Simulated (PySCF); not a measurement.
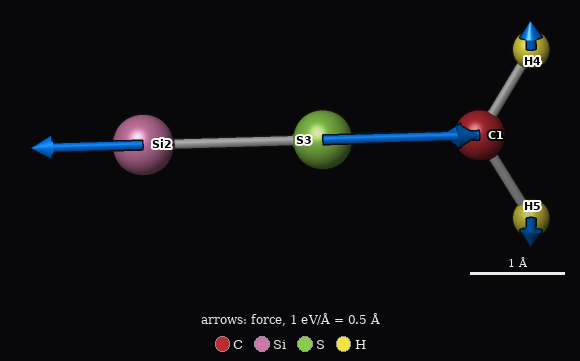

Starting geometry of CH$_{2}$SSi with the computed forces as blue arrows. Style: ball-and-stick. Shown at a tilt.

It is one of the separated reactants of a reaction.

The calculation used PySCF 2.14.0, RKS PBE-D4/def2-SVP, density fitting. 

Q: Is this structure relaxed? If not, where do the atoms go?

A: It isn't relaxed: the largest force vector, on S3, is 3.37 eV/Å. The final displacements follow the starting forces only in part (cosine between the two patterns 0.78). The energy falls by 0.143 eV in 3 geometry steps. Si2 moves most after the best rigid fit: 0.047 Å. Largest moves by element: Si 0.047 Å, S 0.046 Å, H 0.038 Å, C 0.023 Å. Near-neighbour distances that change, for instance: Si2–S3 1.922 → 2.015 Å, C1–S3 1.682 → 1.659 Å, C1–H4 1.082 → 1.098 Å. Bond angles that change, for instance: H4–C1–H5 118.7° → 123.6°, S3–C1–H4 120.6° → 118.2°.

Run time: the PySCF run behind this (5 atoms in its input) took 13 s on 2 threads of Arm Neoverse V1. The host was shared, so the time is rough.
